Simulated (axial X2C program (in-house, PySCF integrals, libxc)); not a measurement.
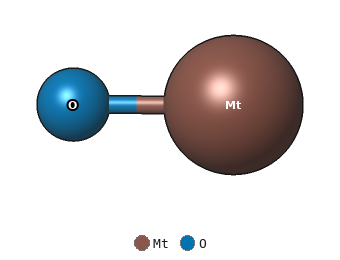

*The molecule at the reference distance of 1.687 Å.*

## MtO⁺: relativistic diatomic calculation

MtO⁺, single determinant with M_S = 2 and |Λ| = 0. Level asked for: HF, spin-free X2C-1e, Mt dyall-cv3z, O dyall-av3z (cores contracted) (axial X2C program (in-house, PySCF integrals, libxc)).

### Input
```
{"zs": [109, 8], "q": 1, "bas": ["dyall-cv3z", "dyall-av3z"], "levels": ["PBE0", "HF", "r2SCAN"], "cc": true, "r0": 1.82, "thr": -2.0, "nmax": 90, "npts": 10, "nst": 2, "ntry": 6}
```

The line is the task of a batch: nuclear charges, charge, bases, the levels to run, a first guess of the distance and further settings. This report covers HF without spin-orbit coupling. The log is that of the reference distance 1.687 Å.

Hardware: 1 thread of Arm Neoverse V1, 24 GiB of memory available, shared host.

The run was one of a batch that the task file lists, launched with:
```bash
python <driver script> task.json out
```

### Output
```
spin-free X2C-1e  HF
basis functions 275  fitting functions 1224  grid points 5078
iter        total energy     max residual
   1     -43748.432393123     2.29e+00
   2     -43748.487441940     1.72e-02
   3     -43748.488751541     1.39e-01
   4     -43748.490473203     3.16e-02
   5     -43748.490627889     2.72e-03
   6     -43748.490718816     1.45e-02
   7     -43748.490753063     7.09e-03
   8     -43748.490771931     7.68e-04
   9     -43748.490778102     2.38e-03
  10     -43748.490780454     1.39e-03
  11     -43748.490781480     1.12e-04
  12     -43748.490781792     4.02e-04
  13     -43748.490781843     1.38e-04
  14     -43748.490781849     5.95e-06
  15     -43748.490781850     1.19e-05
  16     -43748.490781850     5.05e-06
  17     -43748.490781850     1.19e-06
converged
one-electron -59444.97941479  Coulomb 16095.86385535  exact exchange -672.90369183  xc functional 0.00000000  nuclear repulsion 273.52846943
correlated 14  virtual 330  natural virtual 90  E(MP2) -0.478842116  MP2 remainder -0.037344373
iter   CCSD correlation   residual
   1     -0.404406186   2.09e-01
   2     -0.423006295   1.13e-01
   3     -0.428051079   2.93e-02
   4     -0.428949214   1.38e-02
   5     -0.429208158   5.32e-03
   6     -0.429216299   1.88e-03
   7     -0.429231684   7.42e-04
   8     -0.429242186   2.48e-04
   9     -0.429241692   9.30e-05
  10     -0.429242841   3.75e-05
  11     -0.429242298   1.35e-05
  12     -0.429242235   5.24e-06
  13     -0.429242237   2.37e-06
(T) -0.020813750054394495  T1 0.0379  D1 0.0761  max T2 0.071
```

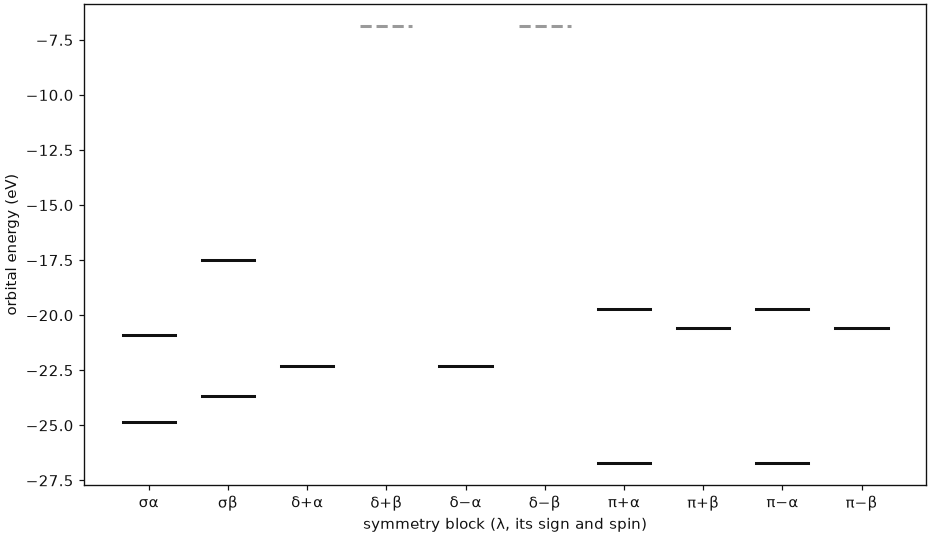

*Orbital energies near the frontier at 1.69 Å, filled (solid) and empty (dashed); a label such as π−α means λ = −1 and α spin.*

The highest filled orbital (σβ; 53 % Mt s, 26 % Mt d) lies at −17.50 eV, the lowest empty one (δ+β; 98 % Mt d) at −6.87 eV.

### Outcome

```tsv
quantity	value
outcome	not converged in a step after the SCF shown
largest ⟨S²⟩ along the curve	6.09
wall time	4.2 s
peak memory	0.94 GiB
```

### What went wrong

The SCF whose log is shown converged, but a later step did not. The run therefore gave no full result. Hartree–Fock lacks correlation, so it usually binds too weakly.
